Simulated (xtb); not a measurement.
**doublet C2H3F3Ge+: levels of theory compared**

We compute a comparison of 3 runs (GFN2-xTB, GFN0-xTB, GFN1-xTB) of doublet C2H3F3Ge+. 

The results are computed with xtb 6.7.1.

2 further runs of the same task are left out: 2 set aside as unsound or not needed.

### 1 The system as given

The species is C2H3F3Ge+ (9 atoms), meant as a doublet with charge +1. As SMILES of the parent species, `C=[CH][Ge]([F])([F])[F]`. The shape comes from GFN2-xTB, which is rough for such elements, and wasn't checked as a minimum. That shape belongs to the parent species and isn't relaxed for this state.

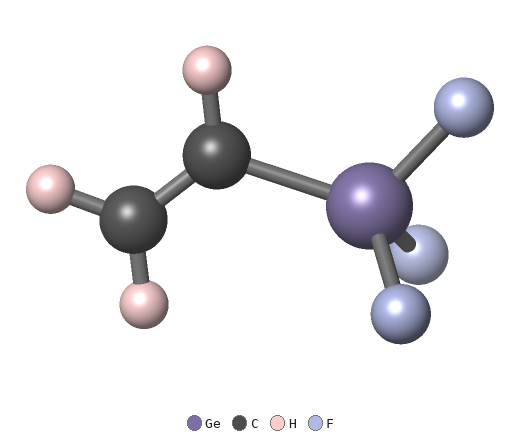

Viewed from a chosen angle; germanium purple, carbon dark grey, hydrogen pink, fluorine light blue.

### 2 Energy and gradient at GFN2-xTB (run 1)

Input file mol.xyz:

```xyz
9
start
Ge    -0.181680     0.318990    -1.199130
C     -0.194540     0.308350     0.767170
C      0.373990    -0.643860     1.481960
H     -0.704960     1.149240     1.212150
H      0.881560    -1.479590     1.027810
H      0.350100    -0.618040     2.560560
F      1.370350     0.306420    -1.957260
F     -0.962400     1.681340    -1.908160
F     -0.932440    -1.022860    -1.985090
```

Started as:

```sh
xtb mol.xyz --chrg 1 -u 1 --grad --gfn 2 > out.txt
```

Output:

```text
* xtb version 6.7.1
[...]
          :  # basis functions                  33          :
[...]
          :  # electrons                        35          :
[...]
          :  Hamiltonian                  GFN2-xTB          :
[...]
          :  net charge                          1          :
          :  unpaired electrons                  1          :
[...]
   *** convergence criteria satisfied after 14 iterations ***
[...]
         ::                     SUMMARY                     ::
         :::::::::::::::::::::::::::::::::::::::::::::::::::::
         :: total energy             -21.435513199104 Eh    ::
         :: gradient norm              0.081191401581 Eh/a0 ::
         :: HOMO-LUMO gap              4.541557856595 eV    ::
         ::.................................................::
         :: SCC energy               -21.560735663493 Eh    ::
         :: -> isotropic ES            0.117171496976 Eh    ::
         :: -> anisotropic ES         -0.010927549161 Eh    ::
         :: -> anisotropic XC          0.004223601953 Eh    ::
         :: -> dispersion             -0.004266629709 Eh    ::
         :: repulsion energy           0.125222464389 Eh    ::
         :: add. restraining           0.000000000000 Eh    ::
         :: total charge               1.000000000165 e     ::
         :::::::::::::::::::::::::::::::::::::::::::::::::::::
[...]
        18        1.0000           -0.6950423             -18.9131 (HOMO)
        19                         -0.5281432             -14.3715 (LUMO)
[...]
          | TOTAL ENERGY              -21.435513199104 Eh   |
          | GRADIENT NORM               0.081191401581 Eh/α |
          | HOMO-LUMO GAP               4.541557856595 eV   |
           -------------------------------------------------
[...]
```

Standard error:

```text
normal termination of xtb
```

Run time: 0.047 s. Hardware: 1 thread of Intel Xeon Platinum 8259CL at 2.50GHz (Skylake/Cascade Lake), shared host.

### 3 Energy and gradient at GFN0-xTB (run 2)

Input file .CHRG:

```
1
```

Input file .UHF:

```
1
```

Input file coord:

```
$coord
     -0.343325442322      0.602803736494     -2.266027287822  ge
     -0.367627320285      0.582697050528      1.449741191029  c
      0.706738673349     -1.216719062602      2.800498527650  c
     -1.332181328816      2.171748851465      2.290631521965  h
      1.665906962425     -2.796019876735      1.942279408152  h
      0.661593116231     -1.167926334064      4.838757125672  h
      2.589586194881      0.579049879108     -3.698685354685  f
     -1.818672422340      3.177272122378     -3.605899801966  f
     -1.762056227646     -1.932925263835     -3.751276432733  f
$end
```

Started as:

```sh
xtb coord --grad --gfn0 > coord.out
```

Output:

```text
* xtb version 6.7.1
[...]
          :  # basis functions                  36          :
[...]
          :  # electrons                        35          :
[...]
 Zeroth order Hamiltonian       ...        0 min,  0.001 sec ( 17.921%)
[...]
         ::                     SUMMARY                     ::
         :::::::::::::::::::::::::::::::::::::::::::::::::::::
         :: total energy             -17.716377863840 Eh    ::
         :: gradient norm              0.033361278562 Eh/a0 ::
         :: HOMO-LUMO gap              4.366981200719 eV    ::
         ::.................................................::
         :: H0 energy                -19.086658640778 Eh    ::
         :: repulsion energy           0.145109668140 Eh    ::
         :: electrostat energy         1.227106127308 Eh    ::
         :: -> Gsolv                   0.000000000000 Eh    ::
         ::    -> Gsasa                0.000000000000 Eh    ::
         ::    -> Gshift               0.000000000000 Eh    ::
         :: dispersion energy         -0.001935018510 Eh    ::
         :: short-range corr.         -0.000000000000 Eh    ::
         :: add. restraining           0.000000000000 Eh    ::
         :: total charge               1.000000000000 e     ::
         :::::::::::::::::::::::::::::::::::::::::::::::::::::
[...]
        18        1.0577           -0.4351616             -11.8413 (HOMO)
        19                         -0.2746780              -7.4744 (LUMO)
[...]
          | TOTAL ENERGY              -17.716377863840 Eh   |
          | GRADIENT NORM               0.033361278562 Eh/α |
          | HOMO-LUMO GAP               4.366981200719 eV   |
           -------------------------------------------------
[...]
```

Standard error:

```text
normal termination of xtb
```

Wall time 0.042 s (1 thread of Intel Xeon Platinum 8259CL at 2.50GHz (Skylake/Cascade Lake), shared host).

### 4 Energy and gradient at GFN1-xTB (run 3)

Input file xtb.inp:

```
$chrg 1
$spin 1
$end
```

Input file geom.xyz:

```xyz
9
Ge(vinyl)F3
Ge    -0.18168000     0.31899000    -1.19913000
C     -0.19454000     0.30835000     0.76717000
C      0.37399000    -0.64386000     1.48196000
H     -0.70496000     1.14924000     1.21215000
H      0.88156000    -1.47959000     1.02781000
H      0.35010000    -0.61804000     2.56056000
F      1.37035000     0.30642000    -1.95726000
F     -0.96240000     1.68134000    -1.90816000
F     -0.93244000    -1.02286000    -1.98509000
```

Started as:

```sh
xtb --gfn 1 --input xtb.inp --grad --parallel 1 -- geom.xyz > geom.out
```

Output:

```text
* xtb version 6.7.1
[...]
          :  # basis functions                  36          :
[...]
          :  # electrons                        35          :
[...]
          :  Hamiltonian                  GFN1-xTB          :
[...]
          :  net charge                          1          :
          :  unpaired electrons                  1          :
[...]
   *** convergence criteria satisfied after 15 iterations ***
[...]
         ::                     SUMMARY                     ::
         :::::::::::::::::::::::::::::::::::::::::::::::::::::
         :: total energy             -22.363717751280 Eh    ::
         :: gradient norm              0.067313140617 Eh/a0 ::
         :: HOMO-LUMO gap              4.723975781557 eV    ::
         ::.................................................::
         :: SCC energy               -22.484767504797 Eh    ::
         :: -> electrostatic           0.159819228690 Eh    ::
         :: repulsion energy           0.123615574073 Eh    ::
         :: dispersion energy         -0.002565820556 Eh    ::
         :: halogen bond corr.         0.000000000000 Eh    ::
         :: add. restraining           0.000000000000 Eh    ::
         :: total charge               1.000000000000 e     ::
         :::::::::::::::::::::::::::::::::::::::::::::::::::::
[...]
        18        1.0000           -0.7036014             -19.1460 (HOMO)
        19                         -0.5299985             -14.4220 (LUMO)
[...]
          | TOTAL ENERGY              -22.363717751280 Eh   |
          | GRADIENT NORM               0.067313140617 Eh/α |
          | HOMO-LUMO GAP               4.723975781557 eV   |
           -------------------------------------------------
[...]
```

Standard error:

```text
normal termination of xtb
```

It took 0.046 s on 1 thread of Intel Xeon Platinum 8259CL at 2.50GHz (Skylake/Cascade Lake), shared host.

### 5 The series

```csv
run,level,energy (Eh),HOMO energy (eV),LUMO energy (eV),dispersion energy (kJ/mol),wall time
1,GFN2-xTB,-21.435513,-18.91,-14.37,-11.20,0.047 s
2,GFN0-xTB,-17.716378,-11.84,-7.47,-5.08,0.042 s
3,GFN1-xTB,-22.363718,-19.15,-14.42,-6.74,0.046 s
```

### 6 Outcome

| quantity | value |
| --- | --- |
| run 3: total energy | -22.36372 Eh |
| run 3: HOMO energy (partly filled) | -19.15 eV |
| run 3: LUMO energy | -14.42 eV |
| run 3: dispersion energy | -6.74 kJ/mol |
| run 3: largest force on an atom | 1.845 eV/Å |

Force-field and semi-empirical energies have zeros of their own, so their totals don't compare. All runs together took 0.14 s, the longest 0.047 s.
